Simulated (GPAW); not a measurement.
# Cr2CS2 MXene monolayer: dipole along the normal against field, fitted and tested on a withheld row

System: Cr2CS2 MXene monolayer, 2 S, 2 Cr and 1 C in the cell. Cell as run: a = 3.055, b = 3.055, c = 23.153 Å, angles 90.0, 90.0, 120.0°, 5 atoms. From the study “Screening of a field by Cr2CS2 MXene monolayer”.

Method: GPAW, PAW setups; layer in a repeated cell with vacuum, relaxation of atoms and in-plane cell; induced dipole against applied field (GPAW 26.7.0). Settings shared by all rows: cutoff 500 eV. One magnetic start was tried; another order may lie lower. The layer's cell and atoms come from the relaxation; spin-orbit coupling and temperature are left out.

The table, with one value held back:

| field (V/Å) | dipole along the normal (e·Å) |
| --- | --- |
| -0.2 | -0.0649 |
| -0.1 | -0.0325 |
| -0.05 | -0.0162 |
| 0 | -0.0003 |
| 0.05 | 0.0162 |
| 0.1 | 0.0325 |
| 0.2 | 0.0649 |
| 0.3 | ? |

Q: Fit the rows given and predict the dipole along the normal at field = 0.3 V/Å.

**Law.** In a weak field the induced dipole is proportional to the field, so the points should lie on a straight line whose intercept is the permanent dipole. In symbols, p = c0 + c1 F, with dipole along the normal in e·Å.

**Fit.** Least squares on 7 rows: the means are -3.9651e-18 for F and -4.2857e-5 for the value; the sums about the means are Sxx = 0.105 and Sxy = 0.03408. So c1 = Sxy/Sxx = 0.324571 and c0 = -4.2857e-5 − c1 × (-3.9651e-18) = -4.2857e-5.

| field (V/Å) | computed | fit | computed − fit |
| --- | --- | --- | --- |
| -0.2 | -0.0649 | -0.06496 | 0.00006 |
| -0.1 | -0.0325 | -0.03250 | 0.00000 |
| -0.05 | -0.0162 | -0.01627 | 0.00007 |
| 0 | -0.0003 | -0.00004 | -0.00026 |
| 0.05 | 0.0162 | 0.01619 | 0.00001 |
| 0.1 | 0.0325 | 0.03241 | 0.00009 |
| 0.2 | 0.0649 | 0.06487 | 0.00003 |

The slope, 0.325 e Å²/V, is the response of the cell; times 14.40 eV Å it is a polarisability volume α of 4.67 Å³. Over the cell's area of 8.084 Å², 4πα/A = 7.26 Å, which in a slab model is d (1 − 1/ε).

**Prediction.** At field = 0.3 V/Å the law predicts 0.09733 e·Å. The computed value is 0.0974 e·Å, within one unit of its last digit of the prediction. The row lies beyond the fitted rows, so this is an extrapolation. The miss is of the size of the rounding of the printed values.

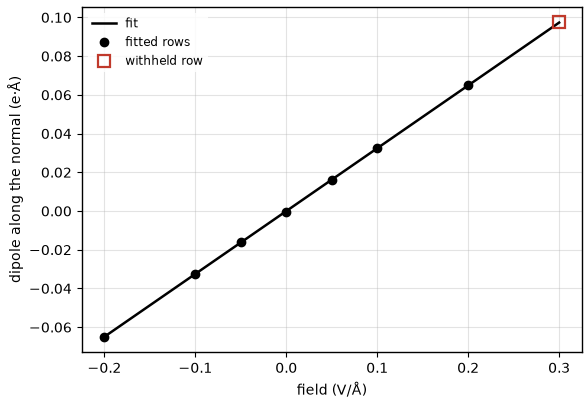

The rows, the fitted law and the withheld row.

Measured cost of this study's runs, whether or not they are used above (GPAW, whole script, PBE, spin-polarised, Cr2CS2, 5 atoms, k-mesh 12×12, cutoff 500 eV): 8 runs, 1.8 to 11 min each, on 1 thread of Arm Neoverse V1, shared host.

[Hosts, paths, dates, database ids (printed as entryN), source tags and the programs' standing remarks are cut or masked in the printed files.]
